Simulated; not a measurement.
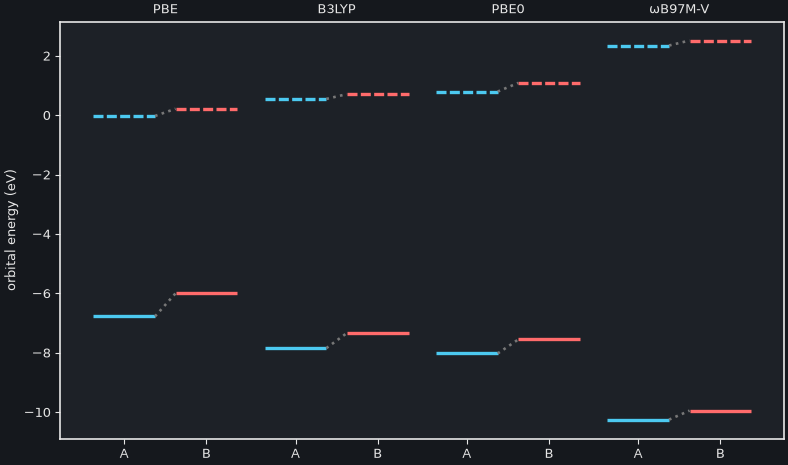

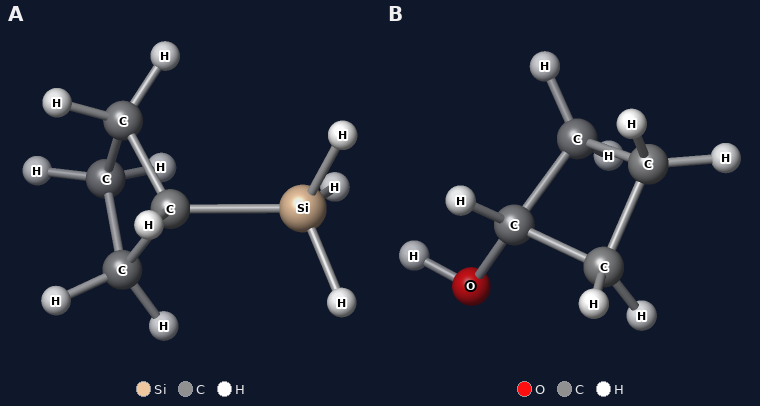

One change: A, C₄H₁₀Si (SMILES [SiH3]C1CCC1), becomes B, C₄H₈O (SMILES OC1CCC1). SiH₃ on C is replaced by OH. HOMO (solid) and LUMO (dashed) computed in def2-TZVPP at PBE0-D4/def2-TZVP geometries, both minima by their frequencies, gas phase. Empty levels above zero depend strongly on the basis.

### What does the change do to HOMO and LUMO?

PBE: the HOMO rises by 0.78 eV, the LUMO rises by 0.24 eV, and the separation goes from 6.75 to 6.22 eV. B3LYP: the HOMO rises by 0.51 eV, the LUMO rises by 0.16 eV, and the separation goes from 8.39 to 8.05 eV. PBE0: the HOMO rises by 0.47 eV, the LUMO rises by 0.29 eV, and the separation goes from 8.82 to 8.64 eV. ωB97M-V: the HOMO rises by 0.30 eV, the LUMO rises by 0.17 eV, and the separation goes from 12.60 to 12.47 eV.

### Do the functionals agree on the effect?

They agree on the direction for both levels; the HOMO shift lies between 0.30 and 0.78 eV and the LUMO shift between 0.16 and 0.29 eV, while the separations themselves differ by up to 6.2 eV between functionals.

Known limits of this run: one conformer of each flexible molecule.
